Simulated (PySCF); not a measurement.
**C$_{6}$H$_{5}$ClF$_{2}$: density, localisation and related maps**

Input file:

```
{"job": {"kind": "nmr", "xc": "PBE0", "basis": "pcSseg-1"}, "charge": 0, "multiplicity": 1}
F     -2.279081     0.947165     1.114259
C     -1.774646    -0.240045     0.716644
F     -1.927781    -1.074881     1.758018
Cl    -2.848392    -0.840097    -0.617235
C     -0.375604    -0.138177     0.256717
C      0.647649    -0.965372     0.543809
C      1.831719    -0.495588    -0.134116
C      1.533225     0.606765    -0.837991
C      0.093228     0.944783    -0.661961
H      0.608277    -1.831653     1.178143
H      2.788527    -0.978415    -0.061525
H      2.196812     1.192659    -1.445662
H     -0.449927     0.937515    -1.608802
H     -0.044684     1.934868    -0.222464
```

Command:

```sh
OMP_NUM_THREADS=1 python probes_run.py task.json out
```

Geometry: GFN2-xTB.

Theory: PBE0/pcSseg-1, SCF density, gas phase, non-relativistic (PySCF 2.14.0).

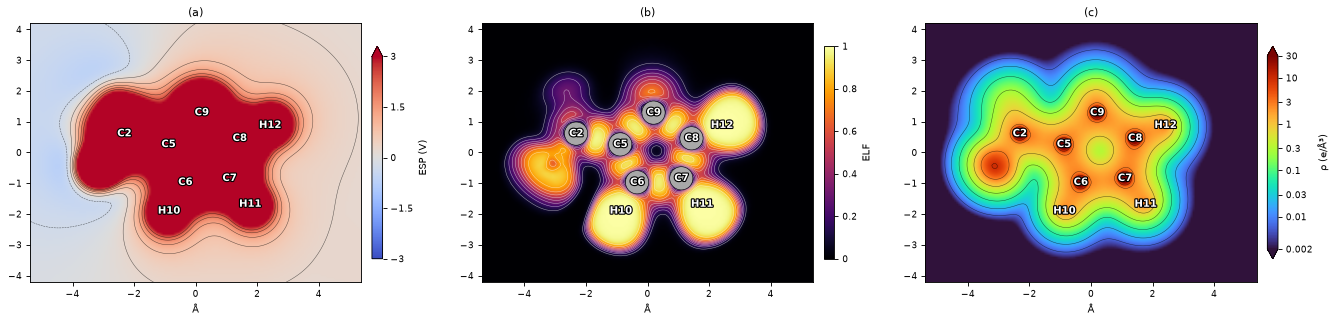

Figure 1. (a) electrostatic potential; (b) electron localisation function; (c) total electron density on the plane of atoms C6, C7 and H11. Grey discs cover the atomic cores in the ELF map.

Q: What do the fields say about this system?

A: The section cuts through C and H sites.
C–C (1.34 Å): the density is about 2.3 e/Å³ at the midpoint; the ELF peaks at about 0.95 between the atoms (a short, multiple covalent bond).
C–H (1.07 Å): ρ is about 2 e/Å³ halfway; the ELF climbs to about 1 towards the hydrogen, as it does in any bond to H (a covalent bond by its length).
C–C (1.44 Å): the density is about 1.9 e/Å³ at the midpoint; the ELF peaks at about 0.95 between the atoms, as expected for a covalent bond.
C–C (1.49 Å): the density is about 1.8 e/Å³ at the midpoint; the ELF peaks at about 0.95 between the atoms; a covalent bond.
The ELF also peaks beside F3, away from the bonds: lone-pair regions.
In this plane, outside the dense part of the molecule, the potential is most negative (−0.7 V) near F3, which lies off the plane.

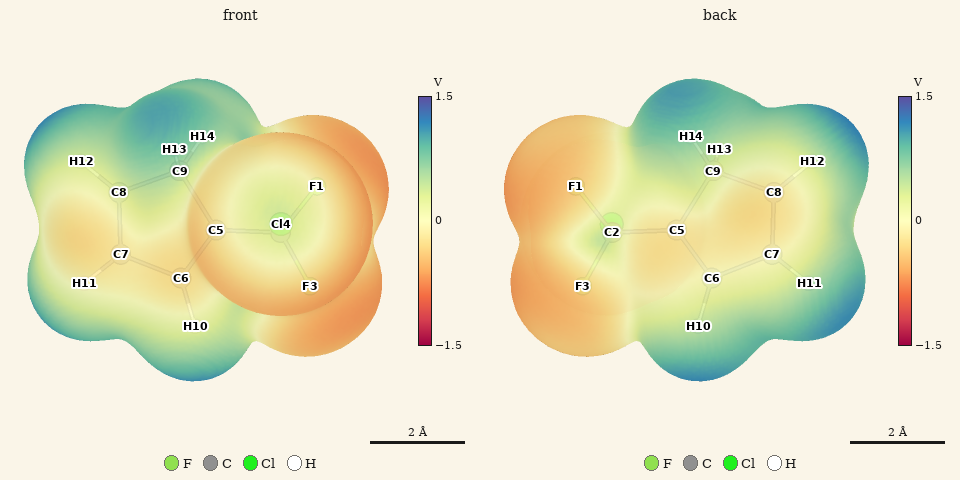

Figure 2. The electrostatic potential painted on the density surface at 0.002 e/bohr³, seen from the front and from behind; red is negative and blue positive.

Q: Which sites attract a positive test charge, and which a negative one?

A: A positive charge is drawn to the negative regions and a negative charge to the positive ones. The most negative region (about −0.7 V) lies over F1, F3 and Cl4, the most positive (about +1.2 V) over H10, H11 and H12. Cl4 shows a σ-hole: about +0.4 V at the tip opposite its bond, against about −0.4 V on its flanks.

Q: What dipole moment does the calculation give?

A: Its dipole moment is 2.93 D.

The PBE0/pcSseg-1 NMR shielding run behind this (14 atoms in its input) took 34 s of wall time on one thread of Intel Xeon at 2.6 GHz, with a peak memory of 0.82 GiB. The host was shared with other jobs.
